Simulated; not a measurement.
**Run report: Ga2PN, Wannier-function calculation**

Ga2PN (4 atoms in the cell), computed with maximally localised Wannier functions of r2SCAN bands, plane waves, PAW, no spin polarisation.

The structure was built on a prototype by a generator; it need not be a known phase. The geometry comes from this level: r2SCAN. It belongs to a series of runs on one base structure; here: anion p.

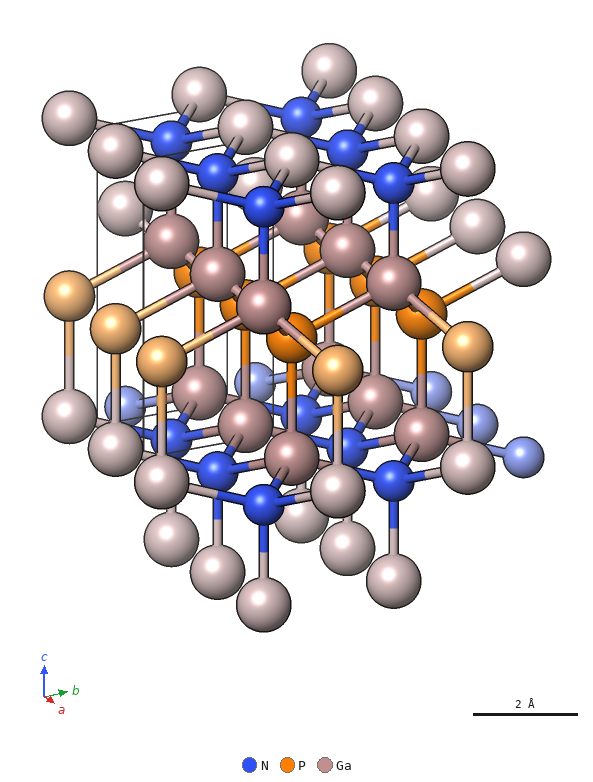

Fig. 1: The structure (ball-and-stick view of the cell of the calculation, repeated 3 × 2 × 1, seen slightly off an axis; neighbours outside the cell are drawn fainter). An atom can appear more than once, as a periodic image. Near neighbours in the periodic cell (some may lie outside the picture): N has 4 Ga at 1.96 to 2.10 Å; P has 4 Ga at 2.25 to 2.35 Å; Ga has 1 N at 1.96 Å and 3 P at 2.25 Å; Ga has 3 N at 2.10 Å and 1 P at 2.35 Å.

The input
```yaml
crystal:
  lattice:
    - [3.5136474857, 0.0, 0.0]
    - [-1.7568237429, 3.0429079826, 0.0]
    - [0.0, 0.0, 5.8368505508]
  atoms:
    - { symbol: "N", position: [0.6666666667, 0.3333333333, -0.0015350822] }
    - { symbol: P, position: [0.3333333333, 0.6666666667, 0.4958318141] }
    - { symbol: Ga, position: [0.6666666667, 0.3333333333, 0.6632244454] }
    - { symbol: Ga, position: [0.3333333333, 0.6666666667, 0.0924788227] }
kpoints:
  mp_grid: { grid: [6, 6, 4] }
  band_path:
    path:
      - [[0.0, 0.0, 0.0], [0.5, 5.058629698009e-17, -1.327647959904e-18], [0.3333333333333, 0.3333333333333, -8.850986399357e-19], [0.0, 0.0, 0.0], [-1.871807121395e-35, 2.34225545021e-35, 0.5], [0.5, 5.070667099144e-17, 0.5], [0.3333333333333, 0.3333333333333, 0.5], [-1.871807121395e-35, 2.34225545021e-35, 0.5]]
      - [[0.5, 5.070667099144e-17, 0.5], [0.5, 5.058629698009e-17, -1.327647959904e-18]]
      - [[0.3333333333333, 0.3333333333333, 0.5], [0.3333333333333, 0.3333333333333, -8.850986399357e-19]]
    npoints: 10
hamiltonian:
  xc: r2scan
scf:
  occupations: { method: fermi_dirac, width: 0.02 }
  n_extra_bands: 6
output:
  forces: false
  stress: false
  eigenvalues: true
  wannier:
    kmesh: [6, 6, 4]
    projections: [{ species: "N", l: p, shell: 2 }, { species: P, l: p, shell: 3 }]
    minimise: true
    write_hr: true
    conv_tol: 1.0e-08
    max_iter: 3000
  write_density: true
  write_potential: true
  elf: true
  volumetric_format: npy
```

File wannier.win
```
! dft wannier90 interface
! projections by site (counted from 0) and shell: 0 2P, 1 3P
! states of the run's bands (counted from 1): combinations of 13-19
! their least projectability: 0.5548
num_bands = 6
num_wann  = 6
num_iter  = 2000
conv_tol = 1e-8
conv_window = 5
guiding_centres = true
write_hr = true

begin unit_cell_cart
Ang
        3.513647485723371    2.886754719531978e-11                      0.0
      -1.7568237428866855       3.0429079825653265                      0.0
                      0.0                      0.0             5.8368505508
end unit_cell_cart

begin atoms_frac
N         0.6666666666666666      0.33333333333333326            -0.0015350822
P         0.3333333333333333       0.6666666666666666             0.4958318141
Ga        0.6666666666666666      0.33333333333333326             0.6632244454
Ga        0.3333333333333333       0.6666666666666666             0.0924788227
end atoms_frac

mp_grid = 6 6 4
```

Launched with:
```bash
dft run input.yaml --threads 4 --pin off --max-ram 3686MiB --backend cpu --events-out ev --progress --plain --runs-dir out
```

Output
```
scf.n_extra_bands = 6 over 18 filled bands (N_el = 36.0): the run solves 24 bands
Engine: dft, aarch64-unknown-linux-gnu
Pseudopotentials: kind: paw
Pseudopotential: N, paw, valence charge 5, recommended cutoff 500 eV (meta_gga), N.paw
Pseudopotential: P, paw, valence charge 5, recommended cutoff 500 eV (meta_gga), P.paw
Pseudopotential: Ga, paw, valence charge 13, recommended cutoff 500 eV (meta_gga), Ga.paw
Functional definition: r2SCAN
  parameter k0 = 0.174
  parameter k1 = 0.065
  parameter a1 = 4.9479
  exchange = r2scan_x(k0 = k0, k1 = k1, a1 = a1)
  correlation = r2scan_c
Crystal: 4 atoms, lattice volume = 62.406 Å³
Basis set: ecut = 500 eV, 1581 PW (Γ), exchange–correlation on 108×108×180 points (64 copies of the dense FFT grid, shifted against one another)
Bands: 24, of which v1, the nominal top of the filled ones, is band 18 counted from 1 (17 counted from 0)
Symmetry: 6 space group operations
Space group: P3m1 (ITA 156), of the structure as read, at distance tolerance 4.0e-5 Å
k-points: 24 of 144 (time reversal used)
Non-local potential: N, projectors of the file, l = 0: 2, l = 1: 2, l = 2: 1
Non-local potential: P, projectors of the file, l = 0: 2, l = 1: 2, l = 2: 2
Non-local potential: Ga, projectors of the file, l = 0: 2, l = 1: 2, l = 2: 3, l = 3: 1
PAW form: soft (Blöchl's): semilocal exchange-correlation on the pseudo side does not see the compensation charge
PAW frozen core: N, regenerated for the run's functional (the file was generated under x = pbe(κ = 0.804, μ = 0.2195149727645171), c = pbe(β = 0.06672455060314922))
PAW frozen core: P, regenerated for the run's functional (the file was generated under x = pbe(κ = 0.804, μ = 0.2195149727645171), c = pbe(β = 0.06672455060314922))
PAW frozen core: Ga, regenerated for the run's functional (the file was generated under x = pbe(κ = 0.804, μ = 0.2195149727645171), c = pbe(β = 0.06672455060314922))
PAW one-centre angular grid: N, 302 points (default); XC on 160 Gauss nodes
PAW one-centre angular grid: P, 302 points (default); XC on 160 Gauss nodes
PAW one-centre angular grid: Ga, 590 points (default); XC on 160 Gauss nodes
Initial density: superposition of atomic densities (neutral atoms: chi_scale 0, normalization atom), corrected by the library's trained network
Initial wavefunctions: pseudopotential atomic-orbital guess
Functional: x = r2scan, c = r2scan; τ floored in thin density (d = 2e-4 eV/Å³)
SCF iter   1: F=—  HF=-8725.616463 eV  |F-HF|=—  |Δ(HF+E_count)|=         —  Δρ=1.03e-2  dr2=3.43e-2  dr2_τ=6.30e-2  ethr=1.77e-3  ⟨swp⟩=6.4  Hψ=2851  notcnv=0
preconditioner: auto → Resta (q_TF=auto, 2.489 Å⁻¹)  ε∞=3.9  [insulator: Δε(μ)=0.217 eV  Ē_g=16.665 eV  σ=0.020 eV  W_gap=0.54  n_scr=22 (ndim 8)  ℏωp=28.2 eV  f_vac=0.010  D(μ)=0.40/eV (n_scr^D=0)  ε∞_Penn≈3.9]
SCF iter   2: F=—  HF=-8725.656030 eV  |F-HF|=—  |Δ(HF+E_count)|=   3.96e-2  Δρ=4.13e-3  dr2=8.13e-3  dr2_τ=3.70e-4  ethr=9.52e-5  ⟨swp⟩=3.0  Hψ=1411  notcnv=0  defer=33
SCF iter   3: F=—  HF=-8725.655243 eV  |F-HF|=—  |Δ(HF+E_count)|=   7.87e-4  Δρ=2.79e-3  dr2=2.84e-3  dr2_τ=7.14e-5  ethr=2.26e-5  ⟨swp⟩=2.0  Hψ=948  notcnv=0  defer=33
SCF iter   4: F=—  HF=-8725.655141 eV  |F-HF|=—  |Δ(HF+E_count)|=   1.02e-4  Δρ=4.75e-4  dr2=1.49e-4  dr2_τ=2.66e-5  ethr=7.89e-6  ⟨swp⟩=2.0  Hψ=751  notcnv=0  defer=33
SCF iter   5: F=—  HF=-8725.655125 eV  |F-HF|=—  |Δ(HF+E_count)|=   1.66e-5  Δρ=2.09e-4  dr2=1.96e-5  dr2_τ=1.76e-6  ethr=4.13e-7  ⟨swp⟩=2.0  Hψ=986  notcnv=0  defer=33
SCF iter   6: F=—  HF=-8725.655135 eV  |F-HF|=—  |Δ(HF+E_count)|=   9.75e-6  Δρ=7.14e-5  dr2=4.54e-6  dr2_τ=2.71e-7  ethr=5.43e-8  ⟨swp⟩=3.1  Hψ=1097  notcnv=0  defer=33
SCF iter   7: F=—  HF=-8725.655134 eV  |F-HF|=—  |Δ(HF+E_count)|=   3.18e-7  Δρ=1.83e-5  dr2=2.13e-7  dr2_τ=3.34e-9  ethr=1.26e-8  ⟨swp⟩=2.3  Hψ=988  notcnv=0  defer=33
SCF iter   8: F=-8725.655134 eV  HF=-8725.655134 eV  |F-HF|=3.74e-8  |Δ(HF+E_count)|=   2.26e-8  Δρ=1.04e-5  dr2=4.82e-8  dr2_τ=2.27e-9  ethr=2.78e-10  ⟨swp⟩=8.5  Hψ=2369  notcnv=0
SCF 1 converged in 8 iterations: F = -8725.655134 eV  dr2 = 4.82e-8
  greatest PAW one-centre occupation: 0.995 electrons in one spin orbital (limit 2), on the Ga atom at site 3 (counted from 0), in its partial waves of l = 2
NSCF: frozen V_eff on 93 k-points
NSCF: frozen V_eff on 26 k-points
the Wannier pass solved 26 of the 144 points of its mesh, and has the states at the others by symmetry: states obtained by the crystal's operations at points that were solved too leave a residual of 1.56e-13 eV (read by the count's bands and the next), within 5.56e-6 eV
NSCF: frozen V_eff on 26 k-points
the Wannier pass solved 26 of the 144 points of its mesh, and has the states at the others by symmetry: states obtained by the crystal's operations at points that were solved too leave a residual of 2.22e-13 eV (read by the count's bands and the next), within 5.56e-6 eV
SCF converged after 8 iterations
Free energy (F): -8725.655134 eV
Harris-Foulkes:  -8725.655134 eV  (|F-HF|=3.74e-8)
Internal energy: -8725.654633 eV  (E = F + TS)
E sigma→0 (E₀):  -8725.654884 eV
Entropy (-TS):   -0.000501 eV (-0.125 meV/atom)
Fermi energy:    9.157610 eV
--- Per-component energies (eV) ---
  E_band       = -95.784967
  E_kinetic    = 430.753358
  E_local      = -4304.911451  (includes V_loc(G=0)·N_el)
  E_nonlocal   = 936.876926
  E_hartree    = 1989.991002
  E_xc         = -242.434557
  E_vxc        = -268.062257  (∫ρ·V_xc dr)
  E_paw        = -4716.407211  (= ΣΔE_a)
  E_vpaw       = -884.302140  (= ΣTr[D̂ρ^β])
  E_aug_tail   = -0.000062  (compensation charges beyond the density's cutoff)
  E_vtau       = 13.881031  (kinetic-family band-sum trace: ∫τ·v_τ [+ j·A + Jᵃ·Aᵃ] dr)
  E_ewald      = -2818.096092
  E_core_change = -1.426546  (= ΣΔE_core)
  E_smearing   = -0.000501  (= −TS)
  E_closure    = 0.000000  (closes the sum)
  Σ components = -8725.655134   (vs F -8725.655134, Δ=0.00e0)
--- Band table (eV; the first three rows and the last of 24) ---
  k-point 0: bands = ["-8.2067", "-6.9881", "-6.9881", "-6.9609", "-6.8869", "-6.8869", "-6.3585", "-6.3585", "-6.2226", "-6.1896", "-6.1896", "-3.7302", "0.9033", "6.1010", "6.1010", "7.4407", "8.1170", "9.1542", "9.1542", "13.4466", "14.2569", "14.2569", "14.8966", "16.7059"]
  k-point 1: bands = ["-8.1885", "-6.9881", "-6.9881", "-6.9272", "-6.8872", "-6.8872", "-6.3581", "-6.3581", "-6.1898", "-6.1898", "-6.1651", "-4.1081", "1.7524", "5.8135", "6.1370", "6.1370", "9.0810", "9.0810", "9.3210", "13.4630", "14.0861", "14.3646", "14.3646", "16.1709"]
  k-point 2: bands = ["-8.1707", "-6.9881", "-6.9881", "-6.8933", "-6.8875", "-6.8875", "-6.3578", "-6.3578", "-6.1901", "-6.1901", "-6.0817", "-4.4659", "3.3262", "4.0017", "6.1745", "6.1745", "9.0065", "9.0065", "10.0542", "12.6908", "14.3160", "14.5420", "14.5420", "15.6796"]
  k-point 23: bands = ["-8.0042", "-7.0224", "-6.9561", "-6.9090", "-6.8605", "-6.5132", "-6.4542", "-6.3043", "-6.2175", "-6.2159", "-5.1686", "-1.3927", "1.2755", "1.5943", "3.4171", "4.3260", "5.7354", "6.7401", "11.7161", "12.5000", "12.7957", "14.3496", "15.6240", "17.8176"]
Wannier search: line search 1 of at most 3000: gauge-dependent spread (as the search counts it) 0.5770671 Å², largest recent change 1.3e-1 Å² and fall left 2.1e-4 Å² against conv_tol 1.0e-8 Å², 0 stops escaped
```

File v_z.tsv
```
# z_ang	v_es[eV]	v_tot[eV]
# format = dft-planar-average/11
# xc	r2scan
# density_cutoff_ev	2000
# datasets	N=:simpson_from_first_knot:soft:shift=0	P=:simpson_from_first_knot:soft:shift=0	Ga=:simpson_from_first_knot:soft:shift=0
# lattice	3.513647486	0.000000000	0.000000000
# lattice	-1.756823743	3.042907983	0.000000000
# lattice	0.000000000	0.000000000	5.836850551
# sites	4
# site	7	1.756823743	1.014302661	-0.008960045
# site	15	-0.000000000	2.028605322	2.894096197
# site	31	1.756823743	1.014302661	3.871141969
# site	31	-0.000000000	2.028605322	0.539785067
0.000000	-1.188056e0	-1.401088e1
0.129708	-1.601853e0	-1.478796e1
0.259416	-1.087867e0	-1.443439e1
0.389123	6.389864e-2	-1.309893e1
0.518831	1.450165e0	-1.123272e1
0.648539	2.704249e0	-9.276915e0
0.778247	3.613427e0	-7.541863e0
0.907955	4.399770e0	-5.854916e0
1.037662	5.366053e0	-3.895671e0
1.167370	6.558236e0	-1.847956e0
1.297078	7.919518e0	-3.664582e-2
1.426786	9.212875e0	1.478227e0
1.556493	1.012948e1	2.434238e0
1.686201	1.058442e1	2.860097e0
1.815909	1.064144e1	2.739908e0
1.945617	1.028898e1	1.965875e0
2.075325	9.416060e0	6.708996e-1
2.205032	7.860096e0	-1.453092e0
2.334740	5.718304e0	-4.073569e0
2.464448	3.363186e0	-6.902314e0
2.594156	1.225137e0	-9.654663e0
2.723864	-4.213505e-1	-1.191801e1
2.853571	-1.511862e0	-1.356267e1
2.983279	-2.178181e0	-1.467842e1
3.112987	-2.434538e0	-1.528419e1
3.242695	-2.100065e0	-1.512701e1
3.372403	-1.157852e0	-1.428913e1
3.502110	1.095732e-1	-1.307304e1
3.631818	1.291958e0	-1.174915e1
3.761526	2.134946e0	-1.048082e1
3.891234	2.702409e0	-9.389803e0
4.020941	3.215501e0	-8.237871e0
4.150649	3.798707e0	-6.930539e0
4.280357	4.538757e0	-5.294365e0
4.410065	5.500422e0	-3.371358e0
4.539773	6.694691e0	-1.672977e0
4.669480	7.992368e0	-7.957437e-2
4.799188	9.086426e0	1.198170e0
4.928896	9.685827e0	1.534156e0
5.058604	9.743620e0	1.149085e0
5.188312	9.033299e0	-1.470549e-1
5.318019	7.434178e0	-2.613608e0
5.447727	5.152338e0	-5.783166e0
5.577435	2.548810e0	-9.151485e0
5.707143	2.599683e-1	-1.207324e1
```

File wannier.spreads.toml
```
omega_i_ang2 = 13.18203952164096
omega_d_ang2 = 0.021398446188073315
omega_od_ang2 = 0.5527073009020183
omega_total_ang2 = 13.756145268731052
least_projectability = 0.5547734099608004
b_vectors_match_mmn = true
n_iter = 42
converged = true
rejected_fitted_steps = 0

[[wannier]]
r = [1.8191107506923998, 0.874764234139249, 0.03864437120592071]
spread = 1.8382197032224203

[[wannier]]
r = [1.6673275290880984, 1.1378893453648766, 0.038726177180032094]
spread = 1.8385272414597207

[[wannier]]
r = [1.7810699357669142, 1.0280760862009617, -0.20221179725986319]
spread = 1.935993526632748

[[wannier]]
r = [0.027087480611008994, 2.0130459347190786, 2.5611056775180177]
spread = 2.6909697845868656

[[wannier]]
r = [-0.1334801217886031, 1.8389615786987659, 3.137369766843505]
spread = 2.726121727581768

[[wannier]]
r = [0.09798524496414387, 2.2386853126576827, 3.137455181944107]
spread = 2.726313285247306

[[curvature_check]]
after_line_search = 10
omega_tilde_before_ang2 = 0.5748134121036454
krylov_steps = 26
lowest_ritz_value_ang2 = -0.010463231636265653
residual_ang2 = 4.163178326988419e-17
settled = true
first_negative_step = 4
curvature_along_ang2 = -0.010469649699666994
angle_rad = 0.2495877544204401
omega_tilde_after_ang2 = 0.5745256219491982
outcome = "escaped"

[[curvature_check]]
after_line_search = 42
omega_tilde_before_ang2 = 0.5741057470900915
krylov_steps = 21
lowest_ritz_value_ang2 = 0.010538637245281198
residual_ang2 = 3.0219366219924897e-11
settled = true
outcome = "no-negative-curvature"
```

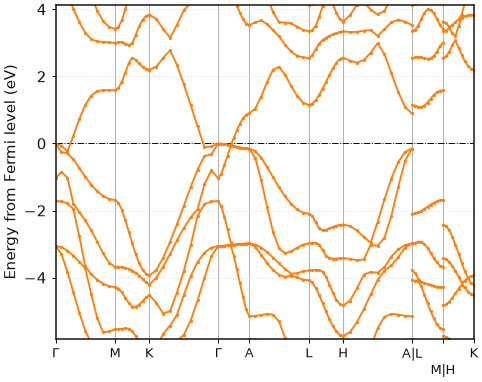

Fig. 2: Band structure along Γ–M–K–Γ–A–L–H–A|L–M|H–K, with energies from the Fermi level. Bands cross the Fermi level: a metal at this level of theory.

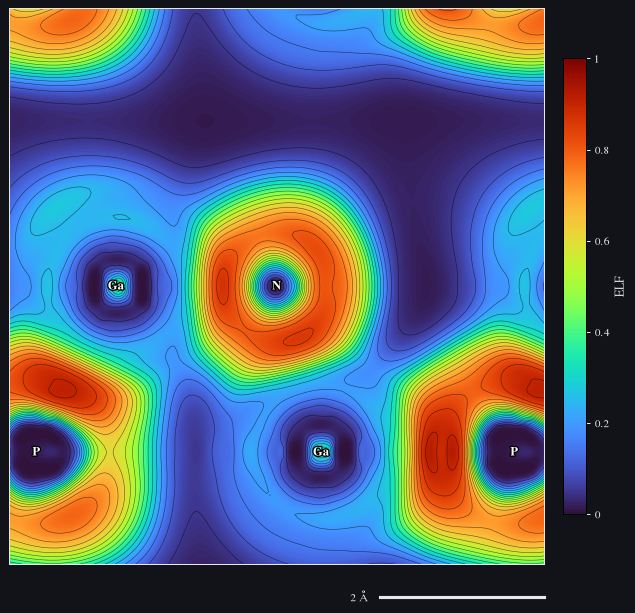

Fig. 3: Electron localisation function on the (110) plane of the conventional cell. The section cuts through N, P and Ga sites. Ga–N (1.96 Å): the ELF is about 0.50 at the midpoint. Ga–P (2.25 Å): the ELF is about 0.75 at the midpoint. Ga–N (2.10 Å): the ELF is about 0.45 at the midpoint. Ga–P (2.35 Å): the ELF is about 0.80 at the midpoint. The fields are those of the smooth PAW valence density.

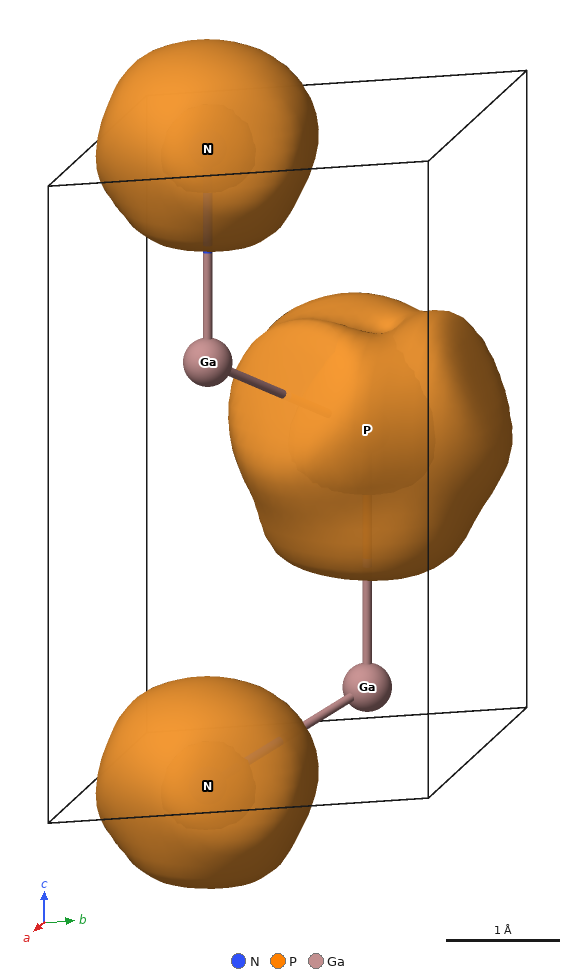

Fig. 4: Isosurface of the ELF at 0.65 (orange), seen slightly off an axis. Only the valence region is drawn (cores and ρ < 0.01 e/Å³ removed). Sticks mark near contacts. The outline is the cell set on symmetry axes. Values along the shortest contacts: Ga–N (1.96 Å): the ELF is about 0.50 at the midpoint. Ga–P (2.25 Å): the ELF peaks at about 0.90 between the atoms (localised, shared-pair bonding).

Results in brief

| quantity | value |
| --- | --- |
| outcome | converged |
| space group (tolerance 0.01 Å) | P3m1 (156) |
| electrons treated | 36 |
| free energy | −8725.6551 eV |
| total spread of the Wannier functions | 13.756 Å² |
| Fermi energy | 9.158 eV |
| band gap | none (metallic) |
| hardware | 4 threads of Arm Neoverse V1, 24 GiB of memory available, shared host |
| wall time | 8.2 s (CPU time 31 s) |
| peak memory | 0.5 GiB |
